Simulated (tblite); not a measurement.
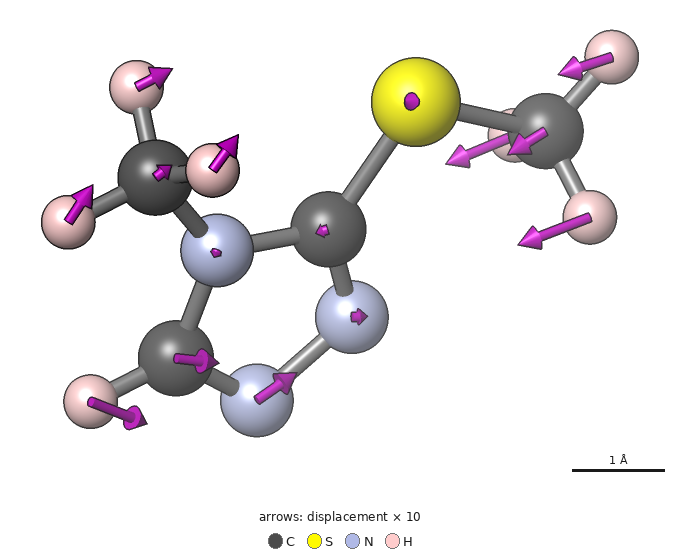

A relaxation of C$_{4}$H$_{7}$N$_{3}$S. The starting structure is drawn; purple arrows show the displacements, 10 times their true length. The two geometries are superimposed by the best rigid fit.

Style: ball-and-stick. Shown at a tilt.

Method: GFN2-xTB geometry optimisation, gas phase (tblite). 

### Which element moves most?

Hydrogen: up to 0.090 Å, against 0.058 Å for nitrogen.

### What happened in the run?

Over 23 geometry steps the energy falls by 2.52 kcal/mol. The atom that moves furthest after the best rigid fit is an H atom (0.090 Å). Largest moves by element: H 0.090 Å, N 0.058 Å, C 0.057 Å, S 0.021 Å. Some distances before and after: N–N 1.383 → 1.342 Å, C–N 1.318 → 1.297 Å, C–H 1.105 → 1.088 Å, C–S 1.824 → 1.811 Å. Bond angles that change, for instance: C–N–C 126.1° → 129.9°, H–C–H 110.9° → 108.4°, C–N–C 105.5° → 103.0°.

Timing: the GFN2-xTB geometry optimisation behind this (15 atoms in its input) took 0.17 s of wall time on one thread of AMD EPYC 7R43, with a peak memory of 0.18 GiB. The host was shared with other jobs, which can slow a run.
